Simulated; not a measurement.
Run report: Ge2PH6Cl2F, geometry relaxation

System: Ge2PH6Cl2F.
Method: RKS PBE/def2-SVP.

The input holds or restrains some coordinates. It belongs to a series of runs on one base structure; here: pulled along the bonds that form and break, towards end A. Figures and captions count atoms from 1; the log counts them from 0 in places.

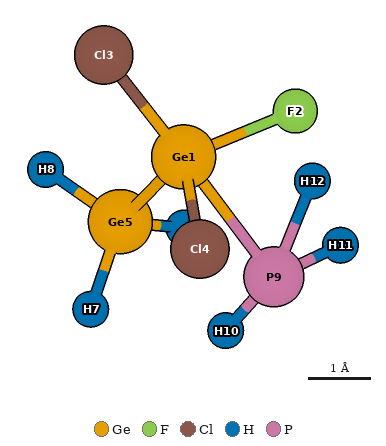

Fig. 1: The input geometry (ball-and-stick view, seen at a tilt; atoms are numbered from 1 in the order of the input). Sticks mark near contacts. Bond lengths as drawn: Cl–Ge 2.22 Å, F–Ge 2.03 Å, Ge–Ge 2.40 Å, Ge–H 1.55 Å, Ge–P 2.57 Å and H–P 1.42 to 1.68 Å.

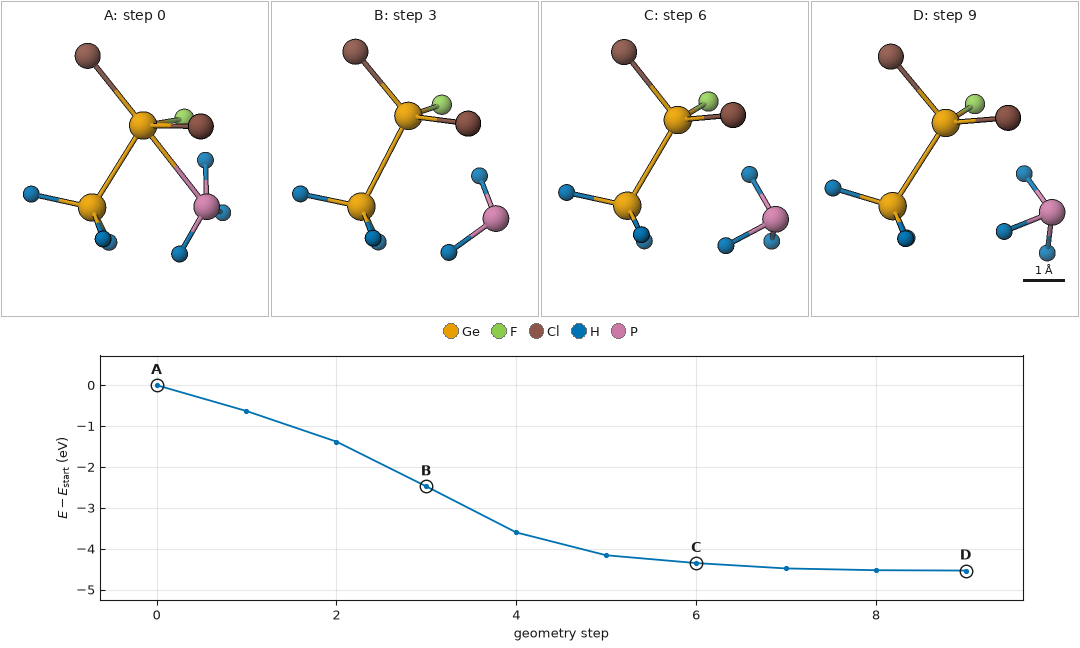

Fig. 2: Frames of the restrained relaxation (ball-and-stick view, seen at a tilt) above the curves, on which the letters mark them (the first geometry is step 0 here and step 1 in the log).

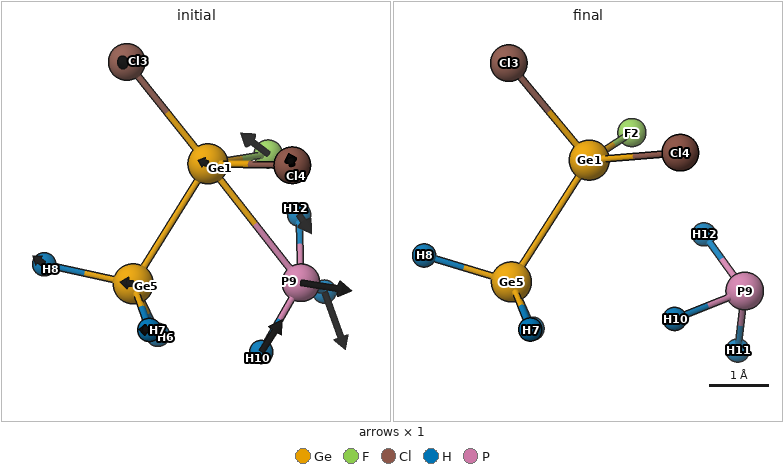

Fig. 3: Before (left) and after (right) the restrained relaxation, at one scale (ball-and-stick view, seen at a tilt). The black arrows give the displacements, at true length. The atom that moves furthest after the best rigid fit is H11 (1.06 Å). By element the largest moves are H 1.06 Å, P 0.93 Å, F 0.67 Å, Cl 0.30 Å, Ge 0.25 Å. Among the contacts that change: Ge1–P9 2.570 → 3.489 Å, Ge1–F2 2.030 → 1.720 Å, P9–H12 1.675 → 1.426 Å, Ge1–Ge5 2.398 → 2.455 Å. Bonds break: Ge1–P9 (2.57 → 3.49 Å). Among the angles that change: H10–P9–H12 141.2° → 94.4°, H11–P9–H12 52.2° → 91.9°, H10–P9–H11 109.4° → 91.6°. After 9 geometry steps the energy has fallen by 4.532 eV. Largest force component: 3.1 eV/Å at the start, 1.4 eV/Å at the end. (Atoms are counted from 1 in the order of the input.)

The input that produced these results follows, with the program's output.

**Input**
```yaml
crystal:
  periodic: [false, false, false]
  atoms:
    - { symbol: Ge, position_ang: [0.0, 0.0, 0.0] }
    - { symbol: F, position_ang: [0.0, 0.0, 2.03] }
    - { symbol: Cl, position_ang: [2.0935, 0.0, -0.7393] }
    - { symbol: Cl, position_ang: [-1.0456, 1.8115, -0.7393] }
    - { symbol: Ge, position_ang: [-1.1304, -1.9584, -0.7992] }
    - { symbol: H, position_ang: [-1.8281, -2.673, 0.3861] }
    - { symbol: H, position_ang: [-2.1918, -1.5497, -1.8522] }
    - { symbol: H, position_ang: [-0.1029, -2.92, -1.4487] }
    - { symbol: P, position_ang: [-2.4389, 0.0, 0.8104] }
    - { symbol: H, position_ang: [-3.2053, -0.8853, 0.0071] }
    - { symbol: H, position_ang: [-2.4887, -0.4268, 2.1638] }
    - { symbol: H, position_ang: [-1.1956, 0.0, 1.9332] }
basis:
  gaussian: { orbitals: def2-SVP }
hamiltonian:
  xc: pbe
relax:
  f_tol: 0.15
  max_steps: 25
  restrain:
    - { distance: [0, 8], at: 3.47, k: 30.0 }
    - { distance: [11, 1], at: 2.12, k: 30.0 }
    - { distance: [0, 1], at: 1.68, k: 30.0 }
    - { distance: [11, 8], at: 1.42, k: 30.0 }
```

Launched with:
```bash
dft run input.yaml --threads 4 --pin off --max-ram 5120MiB --backend cpu --events-out ev --progress --plain --runs-dir out
```

**Log**
```
The last accepted step is kept in [file] (removed where the run ends without a failure and the disk answers)
Engine: dft, aarch64-unknown-linux-gnu
Functional definition: PBE
  parameter kappa = 0.804
  parameter beta = 0.06672455060314922
  exchange = pbe_x(kappa = kappa, mu = beta*pi^2/3)
  correlation = pbe_c(beta = beta)
1795 factors; their error is unknown
mean field evaluation 1: about -150118.9672 eV, gradient 4.1e1 eV
mean field evaluation 2: about -150094.2835 eV, gradient 8.7e1 eV
mean field evaluation 4: about -150121.7117 eV, gradient 9.2e0 eV
mean field evaluation 8: about -150121.9577 eV, gradient 2.4e-1 eV
mean field evaluation 16: about -150121.8540 eV, gradient 1.2e-3 eV
mean field -150121.85399211 eV, -5516.8763779627 hartree, gradient 3.8e-5 eV, S^2 0.000000; 1 other end points of the search recorded, 0 dependent functions left out
the calculation of the forces begins
reference -150121.85403103 eV, -5516.8763793928 hartree; 64, 64 occupied and 98, 98 virtual orbitals, 1795 factors
relax step   1: F+E_penalty+E_count = -150121.85399211 eV  Δ(F+E_penalty+E_count) = +0.000e0 eV  max|allowed force component| = 3.139e0 eV/Å  E_restraint = 27.67385473 eV  max|allowed force component, restraints' pulls added| = 3.193e1 eV/Å  Δτ_max = 0.0000 Å  (45 SCF iters, accepted)
  distance Ge 0 - P 8 = 2.5700 Å
  distance H 11 - F 1 = 1.1995 Å
  distance Ge 0 - F 1 = 2.0300 Å
  distance H 11 - P 8 = 1.6753 Å
these checks for a lower state are left out or cut short: starts, cluster_reference, orbital_swaps, neighbouring_geometries, increment
1795 factors; their error is unknown
mean field evaluation 32: about -150122.4864 eV, gradient 2.3e-5 eV
mean field -150122.48642475 eV, -5516.8996194334 hartree, gradient 2.3e-5 eV, S^2 0.000000; 0 other end points of the search recorded, 0 dependent functions left out
[... from here on the field's lines of each further geometry are left out, up to the last ...]
relax step   2: F+E_penalty+E_count = -150122.48642475 eV  Δ(F+E_penalty+E_count) = -6.324e-1 eV  max|allowed force component| = 3.625e0 eV/Å  E_restraint = 12.90063899 eV  max|allowed force component, restraints' pulls added| = 2.310e1 eV/Å  Δτ_max = 0.1948 Å  (37 SCF iters, accepted)
relax step   3: F+E_penalty+E_count = -150123.23347085 eV  Δ(F+E_penalty+E_count) = -7.470e-1 eV  max|allowed force component| = 3.806e0 eV/Å  E_restraint = 3.32198339 eV  max|allowed force component, restraints' pulls added| = 9.845e0 eV/Å  Δτ_max = 0.1949 Å  (35 SCF iters, accepted)
relax step   4: F+E_penalty+E_count = -150124.32867601 eV  Δ(F+E_penalty+E_count) = -1.095e0 eV  max|allowed force component| = 2.745e0 eV/Å  E_restraint = 0.36505002 eV  max|allowed force component, restraints' pulls added| = 3.242e0 eV/Å  Δτ_max = 0.1947 Å  (31 SCF iters, accepted)
relax step   5: F+E_penalty+E_count = -150125.45371770 eV  Δ(F+E_penalty+E_count) = -1.125e0 eV  max|allowed force component| = 1.532e0 eV/Å  E_restraint = 0.07638084 eV  max|allowed force component, restraints' pulls added| = 1.622e0 eV/Å  Δτ_max = 0.1949 Å  (30 SCF iters, accepted)
relax step   6: F+E_penalty+E_count = -150126.01204084 eV  Δ(F+E_penalty+E_count) = -5.583e-1 eV  max|allowed force component| = 1.390e0 eV/Å  E_restraint = 0.05706656 eV  max|allowed force component, restraints' pulls added| = 1.551e0 eV/Å  Δτ_max = 0.1981 Å  (29 SCF iters, accepted)
relax step   7: F+E_penalty+E_count = -150126.20285139 eV  Δ(F+E_penalty+E_count) = -1.908e-1 eV  max|allowed force component| = 1.340e0 eV/Å  E_restraint = 0.04759035 eV  max|allowed force component, restraints' pulls added| = 8.822e-1 eV/Å  Δτ_max = 0.2000 Å  (29 SCF iters, accepted)
relax step   8: F+E_penalty+E_count = -150126.33393599 eV  Δ(F+E_penalty+E_count) = -1.311e-1 eV  max|allowed force component| = 1.453e0 eV/Å  E_restraint = 0.03513638 eV  max|allowed force component, restraints' pulls added| = 3.929e-1 eV/Å  Δτ_max = 0.2000 Å  (28 SCF iters, accepted)
relax step   9: F+E_penalty+E_count = -150126.37732174 eV  Δ(F+E_penalty+E_count) = -4.339e-2 eV  max|allowed force component| = 1.477e0 eV/Å  E_restraint = 0.03141739 eV  max|allowed force component, restraints' pulls added| = 2.313e-1 eV/Å  Δτ_max = 0.2000 Å  (28 SCF iters, accepted)
the calculation of the forces begins
reference -150126.38590360 eV, -5517.0429226382 hartree; 64, 64 occupied and 98, 98 virtual orbitals, 1795 factors
relax step  10: F+E_penalty+E_count = -150126.38586416 eV  Δ(F+E_penalty+E_count) = -8.542e-3 eV  max|allowed force component| = 1.430e0 eV/Å  E_restraint = 0.03027162 eV  max|allowed force component, restraints' pulls added| = 5.849e-2 eV/Å  Δτ_max = 0.1056 Å  (25 SCF iters, accepted)
  distance Ge 0 - P 8 = 3.4889 Å
  distance H 11 - F 1 = 2.1230 Å
  distance Ge 0 - F 1 = 1.7202 Å
  distance H 11 - P 8 = 1.4262 Å
1795 factors; their error is unknown
mean field evaluation 96: about -150126.4901 eV, gradient 1.1e-1 eV
mean field -150126.38586416 eV, -5517.0429211888 hartree, gradient 6.4e-5 eV, S^2 0.000000; 1 other end points of the search recorded, 0 dependent functions left out
the calculation of the forces begins
reference -150126.38590360 eV, -5517.0429226382 hartree; 64, 64 occupied and 98, 98 virtual orbitals, 1795 factors
Total energy: -150126.38590360 eV, -5517.0429226382 hartree
Atom 0 at     0.128665    -0.070716    -0.115142 Å, force     0.255744    -0.105268    -1.430231 eV/Å
Atom 1 at     0.472176    -0.007549     1.569204 Å, force     0.327771     0.024895     1.181043 eV/Å
Atom 2 at     2.108401     0.006368    -1.023920 Å, force     0.005097    -0.005660    -0.013968 eV/Å
Atom 3 at    -0.820927     1.812670    -0.639610 Å, force     0.007291     0.013565    -0.016135 eV/Å
Atom 4 at    -0.961978    -2.141977    -0.854094 Å, force    -0.004998     0.001081    -0.012989 eV/Å
Atom 5 at    -1.554972    -2.895776     0.356611 Å, force     0.009607     0.015295     0.007467 eV/Å
Atom 6 at    -2.061099    -1.733860    -1.862296 Å, force    -0.000521    -0.013249     0.006732 eV/Å
Atom 7 at     0.143034    -2.975147    -1.546471 Å, force     0.000125     0.003806     0.003596 eV/Å
Atom 8 at    -2.937386     0.412824     1.477890 Å, force    -0.667591     0.068046     0.218801 eV/Å
Atom 9 at    -2.893409    -0.375119     0.274130 Å, force    -0.017680     0.013709    -0.018988 eV/Å
Atom 10 at    -3.531614    -0.678632     2.218437 Å, force    -0.008212     0.025188    -0.007893 eV/Å
Atom 11 at    -1.624691     0.045215     1.897162 Å, force     0.093366    -0.041408     0.082565 eV/Å
Dipole moment:    -0.304331    -0.617415    -0.184693 e Å
```

**Trajectory as extended XYZ (Å, eV, eV/Å), 10 frames, from step=1 to step=10**
```
12
Properties=species:S:1:pos:R:3:forces:R:3 step=1 energy=-150121.85399
Ge    0.0000    0.0000    0.0000   -0.7883  -0.0238  -0.7788
F     0.0000    0.0000    2.0300    0.3722   0.3412  -0.1576
Cl    2.0935    0.0000   -0.7393   -0.0778   0.3379   0.6403
Cl   -1.0456    1.8115   -0.7393    1.6356   0.7660  -0.8439
Ge   -1.1304   -1.9584   -0.7992    0.5518  -1.4058  -0.3780
H    -1.8281   -2.6730    0.3861    0.3179  -0.2796  -0.1378
H    -2.1918   -1.5497   -1.8522    0.1298   0.1722   0.0262
H    -0.1029   -2.9200   -1.4487    0.2105  -0.2719  -0.2824
P    -2.4389    0.0000    0.8104   -2.8524   3.1390   1.0194
H    -3.2053   -0.8853    0.0071    0.1562  -0.8061   0.6032
H    -2.4887   -0.4268    2.1638   -0.9352  -1.1892   0.9497
H    -1.1956    0.0000    1.9332    1.2796  -0.7798  -0.6603
12
Properties=species:S:1:pos:R:3:forces:R:3 step=2 energy=-150122.48643
Ge    0.1407    0.0025    0.0095   -2.5059   0.2058   0.5168
F     0.1283    0.0041    1.9587    0.9663   0.2555  -1.1772
Cl    2.1138    0.0042   -0.7384    1.1075   0.2740   0.0557
Cl   -1.0205    1.8109   -0.7443    1.6369  -0.0582  -0.2908
Ge   -1.1216   -1.9666   -0.8005    0.3285  -0.5313  -0.0069
H    -1.8241   -2.6765    0.3845    0.2777  -0.2000  -0.1070
H    -2.1894   -1.5480   -1.8511    0.2177   0.1335   0.0757
H    -0.0997   -2.9240   -1.4526    0.2615  -0.2110  -0.2070
P    -2.6063    0.0434    0.9000   -1.7166   3.6245   0.7265
H    -3.2077   -0.8966    0.0145    0.5651  -1.0888   0.5941
H    -2.5034   -0.4467    2.1917   -1.6225  -1.6805   1.8340
H    -1.3439   -0.0082    1.8800    0.4837  -0.7235  -2.0138
12
Properties=species:S:1:pos:R:3:forces:R:3 step=3 energy=-150123.23347
Ge    0.2479    0.0010    0.0412   -3.8061   0.1171   0.4103
F     0.3008    0.0109    1.8682    0.7004   0.2046  -0.8822
Cl    2.1390    0.0074   -0.7427    2.2288   0.2402  -0.5844
Cl   -0.9968    1.8013   -0.7419    1.5459  -0.4621   0.0451
Ge   -1.1185   -1.9665   -0.7972    0.5587  -0.1307   0.0622
H    -1.8208   -2.6785    0.3837    0.2102  -0.1633  -0.0508
H    -2.1856   -1.5460   -1.8499    0.2280   0.1218   0.0965
H    -0.0963   -2.9248   -1.4538    0.1779  -0.1515  -0.1376
P    -2.7538    0.0988    0.9758   -1.7574   2.9807   0.3377
H    -3.1903   -0.9126    0.0254    0.9356  -0.5605   0.8548
H    -2.5377   -0.4747    2.2207   -2.0286  -1.9775   1.9662
H    -1.5218   -0.0179    1.8224    1.0067  -0.2188  -2.1178
12
Properties=species:S:1:pos:R:3:forces:R:3 step=4 energy=-150124.32868
Ge    0.2804   -0.0130    0.0520   -2.7448   0.1354  -1.5219
F     0.4181    0.0221    1.7824    0.4231   0.2010   0.7707
Cl    2.2062    0.0155   -0.7648    1.2453   0.1704  -0.3434
Cl   -0.9492    1.7846   -0.7362    1.2701  -0.5778   0.2216
Ge   -1.1010   -1.9678   -0.7949    0.4431  -0.0650   0.0560
H    -1.8125   -2.6829    0.3812    0.2008  -0.1026  -0.0393
H    -2.1743   -1.5418   -1.8446    0.2708   0.1151   0.1340
H    -0.0893   -2.9302   -1.4585    0.1488  -0.1263  -0.1095
P    -2.9113    0.1713    1.0645   -1.0600   1.1069   0.3826
H    -3.1489   -0.9128    0.0645    0.7420   0.3252   1.1503
H    -2.6267   -0.5374    2.2668   -1.9715  -1.5156   1.0799
H    -1.6255   -0.0092    1.7394    1.0322   0.3332  -1.7809
12
Properties=species:S:1:pos:R:3:forces:R:3 step=5 energy=-150125.45372
Ge    0.2422   -0.0319    0.0171   -1.0825   0.1748  -1.5315
F     0.4744    0.0361    1.7311    0.2042   0.1455   0.8620
Cl    2.2338    0.0274   -0.7752    0.3564   0.0557  -0.1313
Cl   -0.8725    1.7722   -0.7316    0.7458  -0.3639   0.1680
Ge   -1.0744   -1.9848   -0.7965    0.1592  -0.1508  -0.0323
H    -1.7918   -2.6942    0.3784    0.1832  -0.0674  -0.0209
H    -2.1467   -1.5306   -1.8336    0.2428   0.0764   0.1170
H    -0.0715   -2.9451   -1.4710    0.1344  -0.1007  -0.0840
P    -3.0051    0.2233    1.1584    0.1323  -0.3700   0.7649
H    -3.1076   -0.8773    0.1497    0.2868   0.6411   0.9477
H    -2.7893   -0.6324    2.3170   -1.5114  -0.5764   0.1351
H    -1.6253    0.0356    1.6080    0.1489   0.5359  -1.1947
12
Properties=species:S:1:pos:R:3:forces:R:3 step=6 energy=-150126.01204
Ge    0.2119   -0.0364   -0.0136   -0.1537  -0.0787  -1.3896
F     0.5031    0.0440    1.6893    0.1035   0.1257   0.9328
Cl    2.2348    0.0285   -0.7873    0.0747  -0.0069  -0.1155
Cl   -0.8127    1.7716   -0.7295    0.3235  -0.0321   0.0475
Ge   -1.0511   -2.0091   -0.8034    0.0549  -0.1102  -0.0446
H    -1.7646   -2.7095    0.3768    0.1478  -0.0605  -0.0083
H    -2.1160   -1.5198   -1.8260    0.1663   0.0256   0.0679
H    -0.0502   -2.9641   -1.4862    0.1142  -0.0719  -0.0646
P    -3.0256    0.2383    1.2368    0.2178  -0.7180   0.8134
H    -3.0939   -0.8353    0.2225    0.0874   0.5335   0.5994
H    -2.9656   -0.7124    2.3588   -0.8407   0.0653  -0.3306
H    -1.6041    0.1024    1.5136   -0.2957   0.3281  -0.5077
12
Properties=species:S:1:pos:R:3:forces:R:3 step=7 energy=-150126.20285
Ge    0.1773   -0.0237   -0.0569    0.1858  -0.1246  -1.3403
F     0.4950    0.0695    1.6405    0.0552   0.1396   0.9642
Cl    2.2045    0.0196   -0.8263    0.1343  -0.0824  -0.1366
Cl   -0.7164    1.8195   -0.8216    0.0003  -0.1054   0.2011
Ge   -1.0252   -2.0377   -0.8277   -0.0135   0.0054  -0.0398
H    -1.7356   -2.7456    0.3475    0.0961  -0.0299   0.0130
H    -2.0714   -1.5347   -1.8585    0.0872  -0.0230   0.0434
H    -0.0053   -2.9815   -1.4982    0.1081  -0.0212  -0.0492
P    -3.0130    0.2538    1.3205   -0.1829  -0.4406   0.7480
H    -3.0607   -0.7716    0.2836    0.0462   0.2616   0.3398
H    -3.1604   -0.7305    2.4004   -0.5027   0.1854  -0.3869
H    -1.6225    0.0612    1.6485   -0.0142   0.2353  -0.3567
12
Properties=species:S:1:pos:R:3:forces:R:3 step=8 energy=-150126.33394
Ge    0.1384   -0.0580   -0.0698    0.2422  -0.1505  -1.4530
F     0.4768    0.0589    1.6151    0.1861   0.0970   1.1356
Cl    2.1409   -0.0657   -0.9137    0.1352   0.0196  -0.0935
Cl   -0.7706    1.8093   -0.7381    0.0152  -0.0829   0.0870
Ge   -0.9783   -2.0995   -0.8667    0.0570   0.0684   0.0341
H    -1.6074   -2.8450    0.3301   -0.0283  -0.0266  -0.0321
H    -2.0266   -1.5768   -1.8768   -0.0411  -0.0892   0.0183
H     0.0896   -2.9713   -1.5708    0.0114   0.0378   0.0154
P    -3.0072    0.3413    1.3895   -0.4587  -0.2484   0.4730
H    -3.0001   -0.6429    0.3291   -0.0221   0.1037   0.0849
H    -3.3505   -0.6710    2.3824   -0.1819   0.1667  -0.2329
H    -1.6388    0.1191    1.7415    0.0851   0.1044  -0.0367
12
Properties=species:S:1:pos:R:3:forces:R:3 step=9 energy=-150126.37732
Ge    0.1338   -0.0772   -0.0952    0.1981  -0.1127  -1.4770
F     0.4684    0.0083    1.5902    0.2873   0.0516   1.1588
Cl    2.1209   -0.0195   -0.9849    0.0282   0.0237  -0.0215
Cl   -0.8389    1.7844   -0.6743    0.0675  -0.0275   0.0204
Ge   -0.9592   -2.1318   -0.8779   -0.0036  -0.0408   0.0233
H    -1.5779   -2.9040    0.3082    0.0105   0.0106   0.0143
H    -2.0425   -1.6971   -1.8914   -0.0036   0.0015   0.0009
H     0.1401   -2.9721   -1.5705    0.0135   0.0156   0.0015
P    -2.9580    0.4072    1.4493   -0.6953  -0.1034   0.3307
H    -2.8935   -0.4751    0.3079   -0.0179   0.0470   0.0721
H    -3.4967   -0.6468    2.3006    0.0338   0.1560  -0.1739
H    -1.6304    0.1220    1.8898    0.0813  -0.0217   0.0505
12
Properties=species:S:1:pos:R:3:forces:R:3 step=10 energy=-150126.38586
Ge    0.1287   -0.0707   -0.1151    0.2557  -0.1053  -1.4302
F     0.4722   -0.0075    1.5692    0.3278   0.0249   1.1810
Cl    2.1084    0.0064   -1.0239    0.0051  -0.0057  -0.0140
Cl   -0.8209    1.8127   -0.6396    0.0073   0.0136  -0.0161
Ge   -0.9620   -2.1420   -0.8541   -0.0050   0.0011  -0.0130
H    -1.5550   -2.8958    0.3566    0.0096   0.0153   0.0075
H    -2.0611   -1.7339   -1.8623   -0.0005  -0.0132   0.0067
H     0.1430   -2.9751   -1.5465    0.0001   0.0038   0.0036
P    -2.9374    0.4128    1.4779   -0.6676   0.0680   0.2188
H    -2.8934   -0.3751    0.2741   -0.0177   0.0137  -0.0190
H    -3.5316   -0.6786    2.2184   -0.0082   0.0252  -0.0079
H    -1.6247    0.0452    1.8972    0.0934  -0.0414   0.0826
```

**Key numbers**

| quantity | value |
| --- | --- |
| outcome | converged under the restraints of the input |
| total energy | −150126.3859 eV |
| mean-field energy | −150126.3859 eV |
| largest force (length of the vector) at the end, held atoms and coordinates included | 1.457 eV/Å |
| hardware | 4 threads of Arm Neoverse V2, 24 GiB of memory available, shared host |
| wall time | 25 s (CPU time 96 s) |
| peak memory | 0.29 GiB |
